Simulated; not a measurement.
# ClGaH₂ (SMILES [H][Ga]([H])[Cl]): what the fields show

```xyz
4

Ga    0.0579    0.0967   -0.0006
H     1.6220    0.1032    0.0121
H    -0.6753    1.4783   -0.0196
Cl   -1.0046   -1.6782    0.0081
```

Geometry: GFN2-xTB.

Theory: isolated molecule in a Gaussian basis; Hartree-Fock.

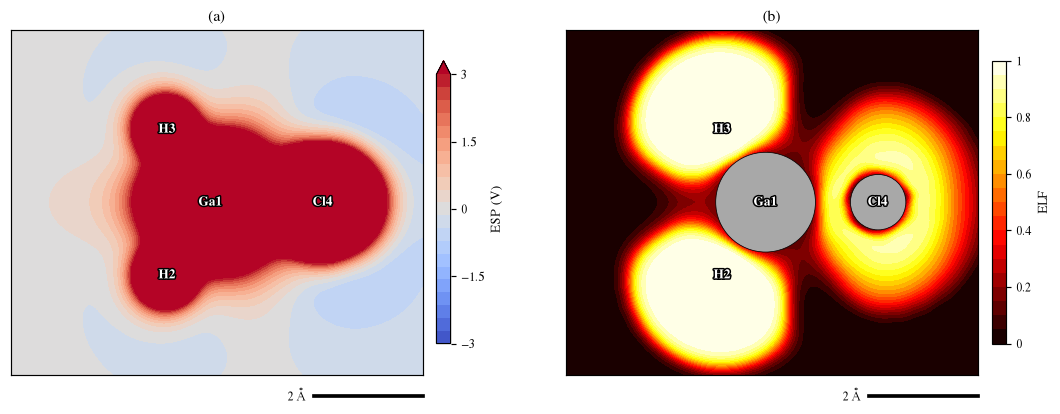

Figure 1. (a) electrostatic potential; (b) ELF on the molecular plane. Grey discs cover the atomic cores in the ELF map.

Q: Describe what can be read from this map.

A: The section cuts through Ga, H and Cl sites. Ga–Cl (2.07 Å): the ELF peaks at about 0.85 in the valence shell of Cl, 0.8 Å from its nucleus, and is about 0.55 at the midpoint. Ga–H (1.56 Å): the ELF climbs to about 1 towards the hydrogen. The ELF also peaks beside Cl4, away from the bonds: lone-pair regions. In this plane, outside the dense part of the molecule, the potential is most negative (−0.7 V) near Cl4.

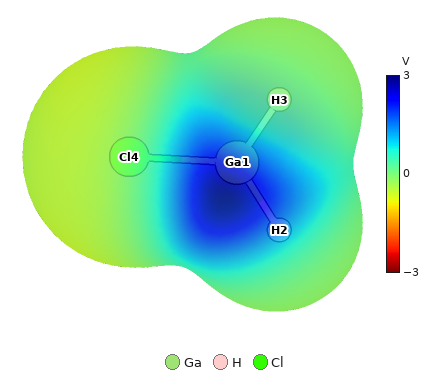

Figure 2. The molecular electrostatic potential painted on the density surface at 0.001 e/bohr³, seen at a tilt; the colour scale runs from red (negative) to blue (positive).

Q: Describe the electrostatic potential map.

A: The most negative region (about −0.6 V) lies over Cl4, the most positive (about +2.9 V) over Ga1.

Q: How polar is the molecule by this calculation?

A: Its dipole moment is 1.17 D.

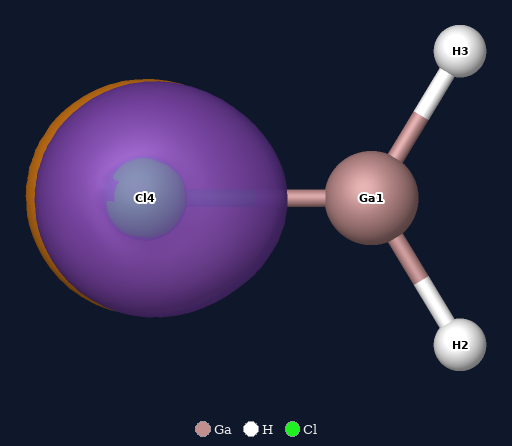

Figure 3. The HOMO−1 at ±0.15 Å⁻³ᐟ² (orange and purple are the two phases), seen at a tilt.

Q: Where does this orbital lie, and at what energy?

A: Its weight (Hirshfeld) is mainly on Cl4 (about 90 %) and Ga1 (about 10 %); it changes sign across the molecular plane (π type). Its energy is −12.76 eV.

Cost: the run behind this (4 atoms in its input) took 2.1 s (wall time) on one thread of Intel Xeon at 2.7 GHz. Command: `dft run job.yaml --threads 1 --pin off --max-ram 3480MiB --events-out events.jsonl --progress --plain --runs-dir runs`. The host was shared, so the time is rough. The program was a development build.
